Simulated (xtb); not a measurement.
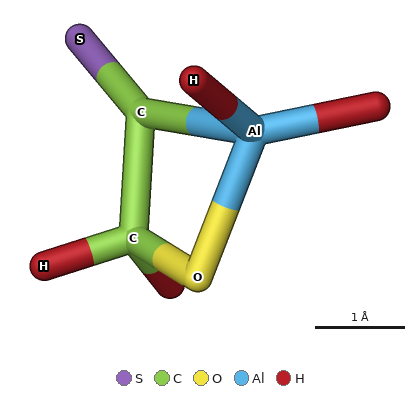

The input geometry (stick view, seen at an oblique angle). Sticks mark near contacts.

# Geometry relaxation of C2H4AlOS (charge −1) (part 1 of 3)

C2H4AlOS, charge −1, computed with GFN2-xTB (xtb 6.7.1).

## The input (struc.tmol)
```
$coord
      0.668452822064     -4.360240676394     -2.613169976916  s
      0.067765578829     -1.700942484776     -0.708874063870  c
      1.658102393530      0.464759243090     -0.935130972771  c
      0.657927047550      2.470741318903      0.718209310925  o
     -2.164171049705      0.702146638866      1.518376043876  al
      3.506840358513      0.098719292750     -0.198383448563  h
      1.806408099791      1.217097007826     -2.878903264561  h
     -2.087353682739     -0.135644541226      4.487249169230  h
     -4.515009246001      1.434264334068      0.441950248766  h
$end
```

## File .CHRG
```
-1
```

## File .UHF
```
0
```

Launched with:
```bash
xtb struc.tmol --opt lax > out.txt 2> xtb.err
```

## The program's output
```
* xtb version 6.7.1
   ID    Z sym.   atoms
    1   16 s      1
    2    6 c      2, 3
    3    8 o      4
    4   13 al     5
    5    1 h      6-9

           -------------------------------------------------
          |                Calculation Setup                |
           -------------------------------------------------

          program call               : xtb struc.tmol --opt lax
          coordinate file            : struc.tmol
          omp threads                :                     1

           -------------------------------------------------
          |                 G F N 2 - x T B                 |
           -------------------------------------------------

      * Hamiltonian:
        H0-scaling (s, p, d)           1.850000    2.230000    2.230000
        zeta-weighting                 0.500000
      * Dispersion:
        s8                             2.700000
        a1                             0.520000
        a2                             5.000000
        s9                             5.000000
      * Repulsion:
        kExp                           1.500000    1.000000
        rExp                           1.000000
      * Coulomb:
        alpha                          2.000000
        third order                    shell-resolved
        anisotropic                    true
        a3                             3.000000
        a5                             4.000000
        cn-shift                       1.200000
        cn-exp                         4.000000
        max-rad                        5.000000

          ...................................................
          :                      SETUP                      :
          :.................................................:
          :  # basis functions                  36          :
          :  # atomic orbitals                  34          :
          :  # shells                           16          :
          :  # electrons                        28          :
          :  max. iterations                   250          :
          :  Hamiltonian                  GFN2-xTB          :
          :  restarted?                      false          :
          :  GBSA solvation                  false          :
          :  PC potential                    false          :
          :  electronic temp.          300.0000000     K    :
          :  accuracy                    1.0000000          :
          :  -> integral cutoff          0.2500000E+02      :
          :  -> integral neglect         0.1000000E-07      :
          :  -> SCF convergence          0.1000000E-05 Eh   :
          :  -> wf. convergence          0.1000000E-03 e    :
          :  Broyden damping             0.4000000          :
          :  net charge                         -1          :
          :  unpaired electrons                  0          :
          ...................................................

 iter      E             dE          RMSdq      gap      omega  full diag
   1    -14.8446758 -0.148447E+02  0.922E+00    1.84       0.0  T
   2    -14.7785626  0.661132E-01  0.106E+01    0.54       1.0  T
   3    -15.0275163 -0.248954E+00  0.584E+00    1.17       1.0  T
   4    -14.9837192  0.437971E-01  0.389E+00    0.57       1.0  T
   5    -15.0390462 -0.553270E-01  0.163E+00    0.88       1.0  T
   6    -15.0398807 -0.834495E-03  0.414E-01    0.91       1.0  T
   7    -15.0401205 -0.239816E-03  0.158E-01    0.90       1.0  T
   8    -15.0401361 -0.156242E-04  0.715E-02    0.90       1.0  T
   9    -15.0401444 -0.824195E-05  0.322E-02    0.90       1.0  T
  10    -15.0401457 -0.138963E-05  0.877E-03    0.91       3.8  T
  11    -15.0401458 -0.337560E-07  0.174E-03    0.91      19.1  T
  12    -15.0401458 -0.296730E-08  0.598E-04    0.91      55.8  T
  13    -15.0401458 -0.793499E-10  0.145E-04    0.91     230.2  T

   *** convergence criteria satisfied after 13 iterations ***

         #    Occupation            Energy/Eh            Energy/eV
      -------------------------------------------------------------
         1        2.0000           -0.5325236             -14.4907
       ...           ...                  ...                  ...
         8        2.0000           -0.3143514              -8.5539
         9        2.0000           -0.2650559              -7.2125
        10        2.0000           -0.2530444              -6.8857
        11        2.0000           -0.2452289              -6.6730
        12        2.0000           -0.2397250              -6.5232
        13        2.0000           -0.2331651              -6.3447
        14        2.0000           -0.1840905              -5.0094 (HOMO)
        15                         -0.1508082              -4.1037 (LUMO)
        16                         -0.0106786              -0.2906
        17                          0.0085363               0.2323
        18                          0.0215412               0.5862
        19                          0.0793222               2.1585
       ...                                ...                  ...
        34                          1.3955577              37.9751
      -------------------------------------------------------------
                  HL-Gap            0.0332823 Eh            0.9057 eV
             Fermi-level           -0.1674493 Eh           -4.5565 eV

 SCC (total)                   0 d,  0 h,  0 min,  0.017 sec
 SCC setup                      ...        0 min,  0.000 sec (  0.934%)
 Dispersion                     ...        0 min,  0.000 sec (  0.483%)
 classical contributions        ...        0 min,  0.000 sec (  0.149%)
 integral evaluation            ...        0 min,  0.002 sec ( 12.463%)
 iterations                     ...        0 min,  0.011 sec ( 63.274%)
 molecular gradient             ...        0 min,  0.004 sec ( 21.594%)
 printout                       ...        0 min,  0.000 sec (  0.977%)

         :::::::::::::::::::::::::::::::::::::::::::::::::::::
         ::                     SUMMARY                     ::
         :::::::::::::::::::::::::::::::::::::::::::::::::::::
         :: total energy             -14.934445534050 Eh    ::
         :: gradient norm              0.134122958924 Eh/a0 ::
         :: HOMO-LUMO gap              0.905658108956 eV    ::
         ::.................................................::
         :: SCC energy               -15.040140302781 Eh    ::
         :: -> isotropic ES            0.157287130343 Eh    ::
         :: -> anisotropic ES          0.003515879773 Eh    ::
         :: -> anisotropic XC          0.002852128189 Eh    ::
         :: -> dispersion             -0.007397317128 Eh    ::
         :: repulsion energy           0.105694768731 Eh    ::
         :: add. restraining           0.000000000000 Eh    ::
         :: total charge              -1.000000000000 e     ::
         :::::::::::::::::::::::::::::::::::::::::::::::::::::

      -----------------------------------------------------------
     |                   =====================                   |
     |                        A N C O P T                        |
     |                   =====================                   |
     |               Approximate Normal Coordinate               |
     |                Rational Function Optimizer                |
      -----------------------------------------------------------
      -----------------------------------------------------------
     |                   =====================                   |
     |                        A N C O P T                        |
     |                   =====================                   |
     |               Approximate Normal Coordinate               |
     |                Rational Function Optimizer                |
      -----------------------------------------------------------

          ...................................................
          :                      SETUP                      :
          :.................................................:
          :   optimization level               lax          :
          :   max. optcycles                   200          :
          :   ANC micro-cycles                  20          :
          :   degrees of freedom                21          :
          :.................................................:
          :   RF solver                   davidson          :
          :   write xtbopt.log                true          :
          :   linear?                        false          :
          :   energy convergence         0.2000000E-04 Eh   :
          :   grad. convergence          0.2500000E-02 Eh/α :
          :   maxmium RF displ.          1.0000000          :
          :   Hlow (freq-cutoff)         0.1000000E-01      :
          :   Hmax (freq-cutoff)         5.0000000          :
          :   S6 in model hess.         20.0000000          :
          ...................................................

generating ANC from exact Hessian ...
Using Lindh-Hessian (1995)
 Shifting diagonal of input Hessian by    7.0633374279788514E-003
 Lowest  eigenvalues of input Hessian
    0.000000    0.000000    0.000000    0.000000    0.000000    0.000000
    0.010000    0.012852    0.016138    0.021685    0.026074    0.040174
    0.047155    0.088481    0.110755    0.143507    0.149927    0.161947
 Highest eigenvalues
    0.568413    0.902414    0.998846    1.132976    1.201375    1.470185

........................................................................
.............................. CYCLE    1 ..............................
........................................................................

 iter      E             dE          RMSdq      gap      omega  full diag
   1    -15.0401458 -0.150401E+02  0.671E-05    0.91       0.0  T
   2    -15.0401458  0.233680E-10  0.772E-05    0.91     431.5  T
   3    -15.0401458 -0.373408E-10  0.262E-05    0.91    1270.5  T
     SCC iter.                  ...        0 min,  0.003 sec
     gradient                   ...        0 min,  0.004 sec
 * total energy  :   -14.9344455 Eh     change       -0.1715783E-10 Eh
   gradient norm :     0.1341231 Eh/α   predicted     0.0000000E+00 (-100.00%)
   displ. norm   :     0.2256279 α      lambda       -0.2070667E-01
   maximum displ.:     0.1028403 α      in ANC's #4, #16, #17, ...

........................................................................
.............................. CYCLE    2 ..............................
........................................................................

 iter      E             dE          RMSdq      gap      omega  full diag
   1    -15.0488756 -0.150489E+02  0.919E-01    0.97       0.0  T
   2    -15.0492833 -0.407666E-03  0.508E-01    0.99       1.0  T
   3    -15.0492275  0.557992E-04  0.353E-01    0.96       1.0  T
   4    -15.0488784  0.349097E-03  0.289E-01    1.02       1.0  T
   5    -15.0493338 -0.455383E-03  0.732E-02    0.98       1.0  T
   6    -15.0493361 -0.232200E-05  0.209E-02    0.98       1.6  T
   7    -15.0493362 -0.403947E-07  0.676E-03    0.98       4.9  T
   8    -15.0493362 -0.821882E-07  0.350E-03    0.98       9.5  T
   9    -15.0493362 -0.131251E-07  0.671E-04    0.98      49.7  T
  10    -15.0493362 -0.156767E-09  0.232E-04    0.98     143.8  T
     SCC iter.                  ...        0 min,  0.006 sec
     gradient                   ...        0 min,  0.004 sec
 * total energy  :   -14.9490994 Eh     change       -0.1465387E-01 Eh
   gradient norm :     0.0697948 Eh/α   predicted    -0.1088041E-01 ( -25.75%)
   displ. norm   :     0.1958848 α      lambda       -0.9473640E-02
   maximum displ.:     0.0838478 α      in ANC's #17, #4, #8, ...

........................................................................
.............................. CYCLE    3 ..............................
........................................................................

 iter      E             dE          RMSdq      gap      omega  full diag
   1    -15.0589557 -0.150590E+02  0.717E-01    1.06       0.0  T
   2    -15.0590553 -0.995589E-04  0.507E-01    1.07       1.0  T
   3    -15.0588288  0.226492E-03  0.329E-01    1.03       1.0  T
   4    -15.0589698 -0.141065E-03  0.176E-01    1.08       1.0  T
   5    -15.0591027 -0.132901E-03  0.401E-02    1.06       1.0  T
   6    -15.0591034 -0.638482E-06  0.132E-02    1.06       2.5  T
   7    -15.0591036 -0.219309E-06  0.494E-03    1.06       6.8  T
   8    -15.0591036 -0.201996E-07  0.165E-03    1.06      20.2  T
   9    -15.0591036 -0.494252E-08  0.552E-04    1.06      60.3  T
  10    -15.0591036 -0.223455E-09  0.144E-04    1.06     231.7  T
     SCC iter.                  ...        0 min,  0.005 sec
     gradient                   ...        0 min,  0.004 sec
 * total energy  :   -14.9538195 Eh     change       -0.4720121E-02 Eh
   gradient norm :     0.0149825 Eh/α   predicted    -0.4918577E-02 (   4.20%)
   displ. norm   :     0.0859014 α      lambda       -0.4475783E-03
   maximum displ.:     0.0593087 α      in ANC's #1, #4, #5, ...

........................................................................
.............................. CYCLE    4 ..............................
........................................................................

 iter      E             dE          RMSdq      gap      omega  full diag
   1    -15.0572256 -0.150572E+02  0.336E-01    1.05       0.0  T
   2    -15.0572476 -0.220076E-04  0.215E-01    1.05       1.0  T
   3    -15.0572419  0.573796E-05  0.966E-02    1.04       1.0  T
   4    -15.0572189  0.229769E-04  0.768E-02    1.06       1.0  T
   5    -15.0572503 -0.314144E-04  0.201E-02    1.05       1.7  T
   6    -15.0572505 -0.210631E-06  0.635E-03    1.05       5.3  T
   7    -15.0572505 -0.239801E-07  0.176E-03    1.05      18.9  T
   8    -15.0572505 -0.162282E-08  0.523E-04    1.05      63.7  T
   9    -15.0572505 -0.427022E-09  0.148E-04    1.05     224.6  T
     SCC iter.                  ...        0 min,  0.005 sec
     gradient                   ...        0 min,  0.004 sec
 * total energy  :   -14.9540900 Eh     change       -0.2704545E-03 Eh
   gradient norm :     0.0054777 Eh/α   predicted    -0.2254428E-03 ( -16.64%)
   displ. norm   :     0.0761184 α      lambda       -0.1342654E-03
   maximum displ.:     0.0641994 α      in ANC's #3, #1, #2, ...

........................................................................
.............................. CYCLE    5 ..............................
........................................................................

 iter      E             dE          RMSdq      gap      omega  full diag
   1    -15.0561087 -0.150561E+02  0.292E-01    1.04       0.0  T
   2    -15.0561236 -0.149398E-04  0.236E-01    1.04       1.0  T
   3    -15.0561177  0.588075E-05  0.117E-01    1.04       1.0  T
   4    -15.0560830  0.347387E-04  0.103E-01    1.05       1.0  T
   5    -15.0561271 -0.440763E-04  0.210E-02    1.04       1.6  T
   6    -15.0561271 -0.315280E-07  0.378E-03    1.04       8.8  T
   7    -15.0561271 -0.434651E-08  0.156E-03    1.04      21.4  T
   8    -15.0561271 -0.994268E-09  0.466E-04    1.04      71.5  T
   9    -15.0561271 -0.682103E-10  0.165E-04    1.04     202.0  T
     SCC iter.                  ...        0 min,  0.004 sec
     gradient                   ...        0 min,  0.003 sec
 * total energy  :   -14.9541562 Eh     change       -0.6622792E-04 Eh
   gradient norm :     0.0018142 Eh/α   predicted    -0.6752357E-04 (   1.96%)
   displ. norm   :     0.0547035 α      lambda       -0.2031833E-04
   maximum displ.:     0.0498232 α      in ANC's #1, #7, #2, ...

........................................................................
.............................. CYCLE    6 ..............................
........................................................................

 iter      E             dE          RMSdq      gap      omega  full diag
   1    -15.0563200 -0.150563E+02  0.274E-01    1.04       0.0  T
   2    -15.0563247 -0.471235E-05  0.192E-01    1.04       1.0  T
   3    -15.0563099  0.148017E-04  0.754E-02    1.05       1.0  T
   4    -15.0563105 -0.584641E-06  0.581E-02    1.04       1.0  T
   5    -15.0563264 -0.158614E-04  0.967E-03    1.05       3.4  T
   6    -15.0563264 -0.555159E-07  0.346E-03    1.05       9.6  T
   7    -15.0563264 -0.619825E-08  0.190E-03    1.05      17.5  T
   8    -15.0563264 -0.184284E-08  0.536E-04    1.05      62.2  T
   9    -15.0563264 -0.140508E-09  0.174E-04    1.05     192.1  T
     SCC iter.                  ...        0 min,  0.004 sec
     gradient                   ...        0 min,  0.003 sec
 * total energy  :   -14.9541645 Eh     change       -0.8329060E-05 Eh
   gradient norm :     0.0018141 Eh/α   predicted    -0.1017409E-04 (  22.15%)
   displ. norm   :     0.0180908 α      lambda       -0.8696136E-05
   maximum displ.:     0.0144425 α      in ANC's #3, #2, #1, ...

   *** GEOMETRY OPTIMIZATION CONVERGED AFTER 6 ITERATIONS ***
```

Timing: the xtb run behind this (9 atoms in its input) took 0.15 s on one thread of Intel Xeon at 2.7 GHz. The host was shared with other jobs, which can slow a run.
